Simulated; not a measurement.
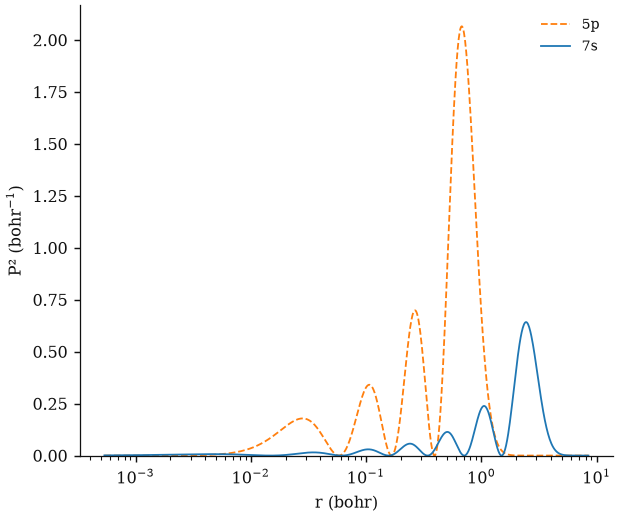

The plutonium ion Pu⁷⁺ in the configuration [Rn] 7s1. Level of theory: scalar-relativistic Kohn-Sham, r2SCAN, spin-unpolarised, spherical densities, finite nucleus. Computed with the in-house radial solver.

The plot shows the radial probability densities P² of 7s and 5p.

Q: Describe it and give its main numbers.

Answer: 5p: outer maximum at 0.674 bohr, ⟨r⟩ = 0.714 bohr, 3 nodes, eigenvalue −338.9 eV; 7s: outer maximum at 2.44 bohr, ⟨r⟩ = 2.48 bohr, 6 nodes, eigenvalue −63.8 eV.

The run behind this took 0.18 s on one thread (processor not recorded).
